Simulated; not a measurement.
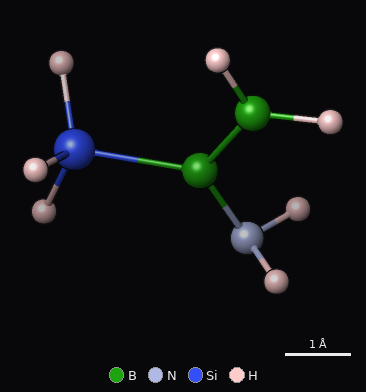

Starting structure of B2SiNH7. The picture is a ball-and-stick view, seen from a free direction.

The run was meant to prepare an end point of a later path (torsion) calculation, from a guessed geometry; whether the relaxed structure still is that end point isn't judged here.

The calculation used RKS PBE0-D4/STO-3G.

Input
```yaml
crystal:
  periodic: [false, false, false]
  atoms:
    - { symbol: B, position_ang: [-0.9078, 1.5586, 0.0828] }
    - { symbol: B, position_ang: [-0.2402, 0.1275, 0.3061] }
    - { symbol: "N", position_ang: [-0.4843, -0.6146, 1.6012] }
    - { symbol: Si, position_ang: [0.9521, -0.623, -1.0934] }
    - { symbol: H, position_ang: [-0.7913, 2.181, -0.9601] }
    - { symbol: H, position_ang: [-1.6346, 2.0875, 0.9158] }
    - { symbol: H, position_ang: [-0.24541, 0.0015, 2.37628] }
    - { symbol: H, position_ang: [-1.58716, -0.72923, 1.64913] }
    - { symbol: H, position_ang: [0.0798, -0.7983, -2.2664] }
    - { symbol: H, position_ang: [1.4, -1.9335, -0.6201] }
    - { symbol: H, position_ang: [1.9893, 0.2753, -1.349] }
basis:
  gaussian: { orbitals: STO-3G }
hamiltonian:
  xc: pbe0
  dispersion: d4
relax:
  f_tol: 0.015
  max_steps: 40
output:
  orbitals: {}
```

Command:
```bash
dft run input.yaml --threads 1 --pin off --max-ram 2048MiB --backend cpu --events-out ev --progress --plain --runs-dir out
```

> Predict the outcome.

The atom that moves furthest after the best rigid fit is H6 (1.63 Å). By element the largest moves are H 1.63 Å, N 0.25 Å, B 0.20 Å, Si 0.20 Å. Among the contacts that change: B2–N3 1.512 → 1.382 Å, N3–H8 1.110 → 1.038 Å, B1–H6 1.226 → 1.176 Å, Si4–H11 1.396 → 1.445 Å. Among the angles between lasting bonds that change: B2–N3–H8 104.4° → 124.6°, B2–N3–H7 108.5° → 124.4°, B1–B2–N3 119.5° → 127.7°. Among other motions, groups turn about B1–B2 by about 90°. After 28 accepted moves (30 points after the start) the energy has fallen by 288.1 kJ/mol. The largest force component goes from 4.3 to 0.0082 eV/Å. The line search rejected the trial steps at points 15, 28 of the run, counted from 0. The forces were under the threshold at step 17 (counted from 0), but the run went on from there. The run took 73 s on 1 thread of Intel(R) Xeon(R) Processor @ 2.70GHz, on a shared host, peak memory 0.13 GiB.

Final geometry:

```xyz
11

B    -0.8857    1.7442    0.0205
B    -0.3812    0.2400    0.3899
N    -0.6948   -0.5058    1.5103
Si    0.8186   -0.5676   -0.9573
H    -1.8345    1.9374   -0.6470
H    -0.2574    2.6985    0.2994
H    -1.3137   -0.1801    2.2773
H    -0.3433   -1.4647    1.6975
H     0.1734   -0.6990   -2.2434
H     1.2362   -1.8902   -0.5456
H     2.0128    0.2199   -1.1592
```

After the run, drawn alike:

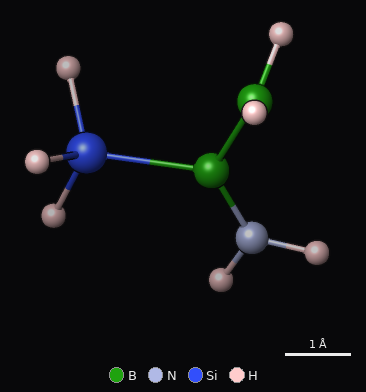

Limits of the set-up: STO-3G is a minimal basis, so the numbers are rough.
